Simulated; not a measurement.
# SnS2/SnS2/SnS2 (1T multilayer): a band-gap study from PBE to G0W0 at the band limit, part 2 of 2

Wanted: the gap of SnS2/SnS2/SnS2 (1T multilayer) by functionals, hybrids and G0W0, carried to the basis limit, with what remains uncertain.

Density functionals, hybrids, G0W0, plane waves, PAW. Known limits of the many-body steps: not at the basis limit; coarse mesh for a sheet; no spin-orbit coupling.

So far. Step 3 (PBE bands): The gap is indirect, with the least direct gap 0.25 eV higher. Step 4 (PBE+SOC): The gap is that of PBE.

### Step 5. HSE06

The screened hybrid is the usual rung above semilocal functionals: a quarter of exact exchange, cut off beyond a few ångström.

This step: DFT, HSE06, plane waves, PAW; PAW set soft_1.

File input.yaml:

```yaml
crystal:
  lattice:
    - [3.6694290273, 0.0, 0.0]
    - [-1.8347145136, 3.177818755, 0.0]
    - [0.0, 0.0, 52.4]
  atoms:
    - { symbol: Sn, position: [0.0, 0.0, 0.3889568401] }
    - { symbol: S, position: [0.3333333333, 0.6666666667, 0.4171788905] }
    - { symbol: S, position: [0.6666666667, 0.3333333333, 0.3606875406] }
    - { symbol: Sn, position: [0.0, 0.0, 0.5] }
    - { symbol: S, position: [0.3333333333, 0.6666666667, 0.5282058993] }
    - { symbol: S, position: [0.6666666667, 0.3333333333, 0.4717941007] }
    - { symbol: Sn, position: [0.0, 0.0, 0.6110431599] }
    - { symbol: S, position: [0.3333333333, 0.6666666667, 0.6393124594] }
    - { symbol: S, position: [0.6666666667, 0.3333333333, 0.5828211095] }
  periodic: [true, true, false]
kpoints:
  mp_grid: { grid: [6, 6, 1] }
  band_path:
    path:
      - [0.0, 0.0, 0.0]
      - [0.5, 0.0, 0.0]
      - [0.3333333333, 0.3333333333, 0.0]
      - [0.1, 0.1, 0.0]
      - [0.45, 0.0, 0.0]
    npoints: 1
hamiltonian:
  xc: hse06
  pseudopotentials: { kind: paw, paw: { folder: soft_1 } }
scf:
  occupations: { method: fixed }
  n_extra_bands: 7
output:
  eigenvalues: true
```

Launch:

```
dft run input.yaml --threads 3 --pin off --max-ram 92160MiB --backend cuda --events-out ev --progress --plain --runs-dir out --devices 1 --max-vram 13GiB
```

Numbers of over 12 decimals in the logs are rounded to 6 here.

The program printed:

```text
[...]
GPUs: using 1 of 1 available (devices: 1).
[...]
davidson cushion auto → on  (no smearing: the cushion is to keep the highest requested band from converging to the state above it; pin scf.eigensolver.cushion to override)
[...]
GPU FFT provider: cuFFT
GPU libraries: cuBLAS 13.8.2, cuFFT 12.4.0, cuSOLVER 12.3.4
Crystal: 9 atoms, lattice volume = 611.025 Å³
Basis set: ecut = 420 eV, 11923 PW (Γ)
[...]
k-point 0: bands = [... 35 lower, -7.5195, -7.5195, -7.4763, -7.4763, -4.3698, -3.9204, -3.4461, -2.6874, ... 3 higher]
  k-point 1: bands = [... 35 lower, -7.5369, -7.4365, -7.4245, -7.3458, -3.6845, -3.5318, -3.3837, -1.8202, ... 3 higher]
  k-point 2: bands = [... 35 lower, -7.7530, -7.6772, -7.5966, -7.4726, -4.6684, -4.4255, -4.2480, -1.5631, ... 3 higher]
  k-point 6: bands = [... 35 lower, -8.1567, -8.1567, -7.7338, -7.7338, -4.2780, -3.8424, -3.4062, -0.6883, ... 3 higher]
  the weakly bound empty levels are not read free of the cell's end (exact_exchange)
[key lines of the parts left out:]
Free energy (F): -23504.158466 eV
Fermi energy:    -7.345830 eV
```

It took 50 s on 1 × NVIDIA H100 80GB HBM3 (shared by 6 runs) with 3 threads of AMD EPYC 7R13 (Zen 3), shared host; peak memory 1.7 GiB.

This step gave:

```yaml
gap: 2.327 eV
valence_top_at: k = (0.100, 0.100, 0.000)
conduction_bottom_at: k = (0.450, 0.000, 0.000)
least_direct_gap: 2.549 eV
ionisation_potential_top_face: 7.337 eV
electron_affinity_top_face: 5.010 eV
```

The gap stands +0.86 eV against PBE.

### Step 6. G0W0, 6×6×1 mesh, 325 empty bands, screening to 38 eV, PAW set soft_1 files

G0W0 replaces the xc potential by the self-energy, built once from these orbitals. Only a window of levels is corrected, while the sums run over the empty bands that the input names. This step takes PAW set soft_1 files.

This step: G0W0 on PBE, plane waves, PAW; PAW set soft_1.

Changes to input.yaml since step 5:

```diff
@@ -18,12 +18,4 @@
   mp_grid: { grid: [6, 6, 1] }
-  band_path:
-    path:
-      - [0.0, 0.0, 0.0]
-      - [0.5, 0.0, 0.0]
-      - [0.3333333333, 0.3333333333, 0.0]
-      - [0.1, 0.1, 0.0]
-      - [0.45, 0.0, 0.0]
-    npoints: 1
 hamiltonian:
-  xc: hse06
+  xc: pbe
   pseudopotentials: { kind: paw, paw: { folder: soft_1 } }
@@ -31,4 +23,7 @@
   occupations: { method: fixed }
-  n_extra_bands: 7
-output:
-  eigenvalues: true
+gw:
+  n_empty_bands: 325
+  ecut_chi: 38
+  qp_bands: [v3, c3]
+  qp_kpoints: band_edges
+  screening: { model: contour_deformation }
```

The program printed:

```text
GPUs: using 1 of 1 available (devices: 1).
[...]
GPU FFT provider: cuFFT
GPU libraries: cuBLAS 13.8.2, cuFFT 12.4.0, cuSOLVER 12.3.4
Crystal: 9 atoms, lattice volume = 611.025 Å³
Basis set: ecut = 420 eV, 11923 PW (Γ)
Bands: 48, of which v1, the nominal top of the filled ones, is band 39 counted from 1 (38 counted from 0)
Symmetry: 12 space group operations
[...]
k-points: 7 of 36
[...]
1    38     -6.7550   -18.1318     2.5390   -15.4908  0.7387    -6.8572    -6.8570  root
[...]
6    39     -7.0430   -18.0380     2.5355   -15.3547  0.7337    -7.1913    -7.1908  root
     6    40     -4.5340   -10.7503    -2.9024   -14.5694  0.7655    -3.6003    -3.6173  root
     6    41     -4.1428   -11.1388    -3.0522   -15.2073  0.7553    -3.0973    -3.1264  root
     6    42     -3.7566   -11.6416    -3.2695   -15.9839  0.7459    -2.6432    -2.6838  root
[key lines of the parts left out:]
SCF converged after 10 iterations
Free energy (F): -23488.525537 eV
Fermi energy:    -6.728701 eV
```

Wall time 30 s (1 × NVIDIA H100 80GB HBM3 (shared by 6 runs) with 3 threads); peak memory 1.9 GiB.

Numbers from this step:

| Item | Value |
| --- | --- |
| bands summed | 364 |
| plane waves in the screening matrix | 299 |
| G0W0 gap on the mesh | 2.437 eV |
| k of the valence top | 0, 0.1667, 0 |
| k of the conduction bottom | 0, -0.5, 0 |
| starting gap on the mesh | 1.527 eV |
| least direct G0W0 gap on the computed points | 2.678 eV |

The gap on the mesh goes from 1.53 eV to 2.44 eV, a correction of +0.91 eV. Between the two edge states, bare exchange in place of the xc potential would open the gap by 5.88 eV, and correlation takes back 4.97 eV. The start differs from the 1.47 eV found before because this mesh misses an edge.

### Step 7. G0W0, 6×6×1 mesh, 812 empty bands, screening to 70 eV, PAW set soft_1 files

Bands and screening cutoff are moved together, since each hides the error of the other.

Changes to input.yaml since step 6:

```diff
@@ -23,5 +23,6 @@
   occupations: { method: fixed }
+  convergence: { dr2_threshold: 1.0e-10 }
 gw:
-  n_empty_bands: 325
-  ecut_chi: 38
+  n_empty_bands: 812
+  ecut_chi: 70.0
   qp_bands: [v3, c3]
```

The program printed:

```text
GPUs: using 1 of 1 available (devices: 1).
[...]
GPU FFT provider: cuFFT
GPU libraries: cuBLAS 13.8.2, cuFFT 12.4.0, cuSOLVER 12.3.4
Crystal: 9 atoms, lattice volume = 611.025 Å³
Basis set: ecut = 420 eV, 11923 PW (Γ)
Bands: 48, of which v1, the nominal top of the filled ones, is band 39 counted from 1 (38 counted from 0)
Symmetry: 12 space group operations
[...]
k-points: 7 of 36
[...]
GPU buffer pool allocated for 225000 grid points (all kernels)
[...]
SCF iter   1: F=—  HF=-23490.060615 eV  |F-HF|=—  |Δ(HF+E_count)|=         —  Δρ=2.34e-2  dr2=5.34e0  ethr=3.10e-3  ⟨swp⟩=8.0  Hψ=1699  notcnv=0  defer=45
[...]
SCF iter  13: F=-23488.525537 eV  HF=-23488.525537 eV  |F-HF|=3.75e-10  |Δ(HF+E_count)|=  2.58e-10  Δρ=5.66e-8  dr2=4.41e-11  ethr=1.00e-12  ⟨swp⟩=24.7  Hψ=2829  notcnv=0
SCF 1 converged in 13 iterations: F = -23488.525537 eV  dr2 = 4.41e-11
[...]
G₀W₀ screening: q 1/7
[... further progress lines ...]
SCF converged after 13 iterations
Free energy (F): -23488.525537 eV
[...]
Internal energy: -23488.525537 eV  (E = F + TS)
E sigma→0 (E₀):  -23488.525537 eV
Fermi energy:    -6.728829 eV
[...]
--- Band table (eV; the first three rows and the last of 7) ---
  k-point 0: bands = [... 35 lower, -6.8876, -6.8735, -6.8487, -6.8487, -4.6452, -4.1975, -3.7552, -2.9804, ... 5 higher]
  k-point 1: bands = [... 35 lower, -6.9062, -6.8004, -6.7552, -6.7288, -3.9842, -3.8453, -3.7107, -2.1710, ... 5 higher]
  k-point 2: bands = [... 35 lower, -7.1021, -6.9813, -6.9557, -6.8424, -4.8884, -4.6569, -4.4921, -1.9340, ... 5 higher]
  k-point 6: bands = [... 35 lower, -7.4329, -7.4329, -7.0432, -7.0432, -4.5342, -4.1428, -3.7568, -1.1105, ... 5 higher]
[...]
bands read: the sum over 851 bands ends inside a degenerate multiplet in 1 slot, whose members it reads at an even weight; the widest, k=0: bands 851 to 852 (counted from 1) at 1/2 each
[...]
0    37     -6.8735   -17.8547     2.2272   -15.2380  0.7303    -7.2668    -7.2631  root
     0    38     -6.8487   -18.2987     1.9760   -15.9669  0.7323    -7.2073    -7.2044  root
     0    39     -6.8487   -18.2987     1.9760   -15.9669  0.7323    -7.2073    -7.2044  root
     0    40     -4.6452   -11.7492    -3.0950   -15.4099  0.7755    -4.0751    -4.0796  root
     0    41     -4.1975   -11.8598    -3.1493   -15.6484  0.7674    -3.5509    -3.5583  root
     0    42     -3.7552   -12.0741    -3.3846   -16.1357  0.7608    -3.0684    -3.0782  root
     1    37     -6.8004   -18.2119     1.9936   -15.8431  0.7303    -7.1788    -7.1755  root
     1    38     -6.7552   -18.1318     2.2396   -15.4908  0.7314    -7.1603    -7.1565  root
     1    39     -6.7288   -18.2710     1.9702   -15.9481  0.7338    -7.0842    -7.0816  root
     1    40     -3.9842   -11.6522    -3.3498   -15.6736  0.7574    -3.3030    -3.3127  root
     1    41     -3.8453   -11.7932    -3.3875   -15.8889  0.7523    -3.1249    -3.1371  root
     1    42     -3.7107   -11.9202    -3.4754   -16.1032  0.7510    -2.9902    -3.0031  root
     2    37     -6.9813   -17.9814     2.2811   -15.2702  0.7281    -7.4162    -7.4113  root
     2    38     -6.9557   -18.1414     2.0659   -15.6759  0.7277    -7.3593    -7.3553  root
     2    39     -6.8424   -18.2351     2.0251   -15.8389  0.7320    -7.2166    -7.2135  root
     2    40     -4.8884   -10.8920    -3.1097   -14.5806  0.7656    -4.3043    -4.3095  root
     2    41     -4.6569   -10.8808    -3.1943   -14.6984  0.7612    -4.0265    -4.0337  root
     2    42     -4.4921   -10.7557    -3.3213   -14.6833  0.7629    -3.8787    -3.8858  root
     3    37     -7.2149   -18.0316     2.1960   -15.4290  0.7251    -7.6260    -7.6215  root
     3    38     -7.0552   -18.1260     2.1086   -15.6059  0.7261    -7.4711    -7.4667  root
     3    39     -6.9279   -18.2280     2.0597   -15.7868  0.7308    -7.3129    -7.3094  root
     3    40     -5.2014   -10.9178    -3.0046   -14.4716  0.7660    -4.6479    -4.6522  root
     3    41     -5.1910   -10.6995    -3.0217   -14.2835  0.7661    -4.6238    -4.6286  root
     3    42     -5.0030   -11.0506    -3.0119   -14.6135  0.7656    -4.4474    -4.4521  root
[...]
5    41     -4.3549   -11.3488    -3.2328   -15.2518  0.7531    -3.6748    -3.6848  root
     5    42     -4.2225   -11.4962    -3.3188   -15.4854  0.7520    -3.5421    -3.5521  root
     6    37     -7.4329   -17.7178     2.4119   -14.8255  0.7161    -7.9211    -7.9132  root
     6    38     -7.0432   -18.0380     2.2618   -15.3547  0.7265    -7.4692    -7.4646  root
     6    39     -7.0432   -18.0380     2.2618   -15.3547  0.7265    -7.4692    -7.4646  root
     6    40     -4.5342   -10.7503    -3.2099   -14.5694  0.7597    -3.9184    -3.9250  root
     6    41     -4.1428   -11.1388    -3.3720   -15.2073  0.7491    -3.4348    -3.4464  root
     6    42     -3.7568   -11.6416    -3.6074   -15.9839  0.7392    -3.0046    -3.0219  root
```

Run time: 70 s. Hardware: 1 × NVIDIA H100 80GB HBM3 (shared by 6 runs) with 3 threads; peak memory 3.4 GiB; 1.9 min of CPU time.

Numbers from this step:

```yaml
bands_summed: 851
plane_waves_in_the_screening_matrix: 869
q_points_in_the_mesh: 36
g0w0_gap_on_the_mesh: 2.429 eV
k_of_the_valence_top: 0, 0.1667, 0
k_of_the_conduction_bottom: 0, -0.5, 0
starting_gap_on_the_mesh: 1.527 eV
z_at_the_valence_top: 0.7338
z_at_the_conduction_bottom: 0.7660
least_direct_g0w0_gap_on_the_computed_points: 2.657 eV
```

Against the run with 6×6×1 mesh, 325 empty bands, screening to 38 eV, PAW set soft_1 files, the gap moves by −0.007 eV.

Limits: finite bands, cutoff and mesh; coarse mesh for a sheet; no spin-orbit coupling. v1 is the top filled band, c1 the lowest empty one. Levels before and after the correction, in eV, zero at the valence-band top of each column:

|  | conduction bottom | valence top |
| --- | --- | --- |
| Kohn-Sham | 1.53 | 0.00 |
| G0W0 | 2.43 | 0.00 |

|  | level | occupation | energy (eV) |
| --- | --- | --- | --- |
| Kohn-Sham | (0 0.167 0) v3 | 2 | -0.072 |
| Kohn-Sham | (0 0.167 0) v2 | 2 | -0.026 |
| Kohn-Sham | (0 0.167 0) v1 | 2 | 0.000 |
| Kohn-Sham | (0 0.167 0) c1 | 0 | 2.745 |
| Kohn-Sham | (0 0.167 0) c2 | 0 | 2.884 |
| Kohn-Sham | (0 0.167 0) c3 | 0 | 3.018 |
| Kohn-Sham | (0 -0.5 0) v3 | 2 | -0.486 |
| Kohn-Sham | (0 -0.5 0) v2 | 2 | -0.326 |
| Kohn-Sham | (0 -0.5 0) v1 | 2 | -0.199 |
| Kohn-Sham | (0 -0.5 0) c1 | 0 | 1.527 |
| Kohn-Sham | (0 -0.5 0) c2 | 0 | 1.538 |
| Kohn-Sham | (0 -0.5 0) c3 | 0 | 1.726 |
| G0W0 | (0 0.167 0) v3 | 2 | -0.094 |
| G0W0 | (0 0.167 0) v2 | 2 | -0.075 |
| G0W0 | (0 0.167 0) v1 | 2 | 0.000 |
| G0W0 | (0 0.167 0) c1 | 0 | 3.769 |
| G0W0 | (0 0.167 0) c2 | 0 | 3.944 |
| G0W0 | (0 0.167 0) c3 | 0 | 4.078 |
| G0W0 | (0 -0.5 0) v3 | 2 | -0.540 |
| G0W0 | (0 -0.5 0) v2 | 2 | -0.385 |
| G0W0 | (0 -0.5 0) v1 | 2 | -0.228 |
| G0W0 | (0 -0.5 0) c1 | 0 | 2.429 |
| G0W0 | (0 -0.5 0) c2 | 0 | 2.453 |
| G0W0 | (0 -0.5 0) c3 | 0 | 2.630 |

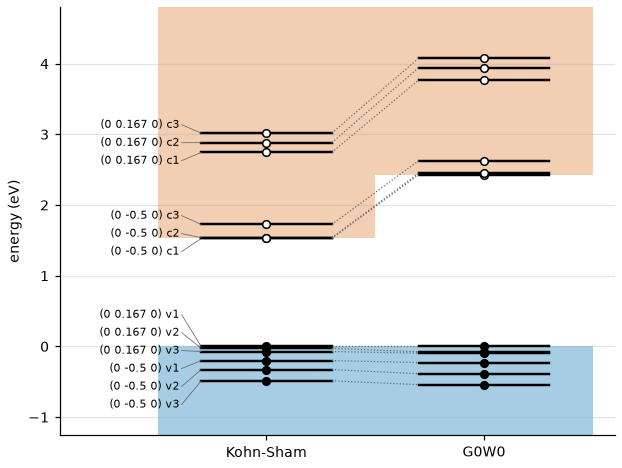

Levels before and after the correction. Shaded: valence and conduction bands. Filled marks are occupied levels, open marks empty ones.

How the two edges are built up, in eV (the quasiparticle level is the starting level plus Σx plus Σc less Vxc):

| run | edge | start | Σx | Σc | Vxc | Z | QP |
| --- | --- | --- | --- | --- | --- | --- | --- |
| 364 bands | valence top | -6.73 | -18.27 | 2.26 | -15.95 | 0.74 | -6.79 |
| 364 bands | conduction bottom | -5.20 | -10.92 | -2.70 | -14.47 | 0.77 | -4.35 |
| 851 bands | valence top | -6.73 | -18.27 | 1.97 | -15.95 | 0.73 | -7.08 |
| 851 bands | conduction bottom | -5.20 | -10.92 | -3.00 | -14.47 | 0.77 | -4.65 |

### Step 8. The ladder

Times are wall times on 1 × NVIDIA H100 80GB HBM3 (shared by 6 runs) with 3 threads of AMD EPYC 7R13 (Zen 3), shared host, good to a factor of about two. G0W0 rows are gaps on the mesh, lowered by the amount that the mesh misses the start's edges, a rough step that assumes the same correction there.

| level | gap (eV) | least direct gap (eV) | time |
| --- | --- | --- | --- |
| PBE | 1.47 | 1.72 | 10 s |
| PBE+SOC | 1.47 | 1.72 | 9.7 s |
| HSE06 | 2.33 | 2.55 | 50 s |
| G0W0@PBE (325 empty bands) | 2.38 | - | 30 s |
| G0W0@PBE (812 empty bands) | 2.37 | - | 70 s |

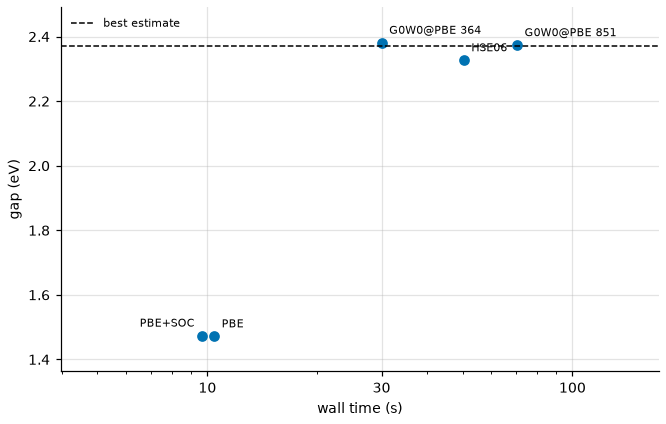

Result against wall time.

### Step 9. Adding up the best estimate

| term | eV | running total (eV) |
| --- | --- | --- |
| G0W0 on the mesh, top rung | 2.429 | 2.429 |
| to the limit, by a line in one over the bands through the two top rungs | −0.005 | 2.424 |
| band edges off the mesh | −0.055 | 2.368 |
| spin-orbit change, from PBE | +0.002 | 2.371 |

### Step 10. Results

* PBE gap: 1.47 eV, indirect
* HSE06: 2.33 eV
* G0W0, top rung on the mesh: 2.43 eV
* best estimate, G0W0@PBE with spin-orbit change: 2.37 eV
* GW settings of the top rung: 6×6×1 mesh, 812 empty bands, screening to 70 eV, PAW set soft_1 files
* known limits: one-shot GW, static lattice; one k mesh, untested; coarse mesh for a sheet

The best estimate for G0W0@PBE is 2.37 eV, indirect by PBE+SOC, against 1.47 eV at the start (both with spin-orbit coupling). The limit rests on the two highest rungs, unchecked by another pair. The term for edges off the mesh assumes that the correction there equals that on the mesh, which is rough. Among the functionals HSE06 comes nearest: −0.04 eV from the estimate. All runs took 3.1 min, 54 % of it in G0W0. The mesh in the plane is coarse for a sheet; gap and any exciton binding can still move on denser ones.

[Paths, hosts, dates, memory and timing lines, banners, echoed tables and standing remarks are left out of the program output.]

[Logs are printed without paths, hosts, clocks, repeated set-up lines and the standing remarks that a program may print on its own settings, such as how far it seeks lower states.]

[Runs of the session that timed out or met a known fault of the program may be left out.]

[Cells called generated may have been cut or substituted from an entry of the Crystallography Open Database or the Materials Project.]

[Hosts, paths, dates, database ids (printed as entryN), source tags and the programs' standing remarks are cut or masked in the printed files.]
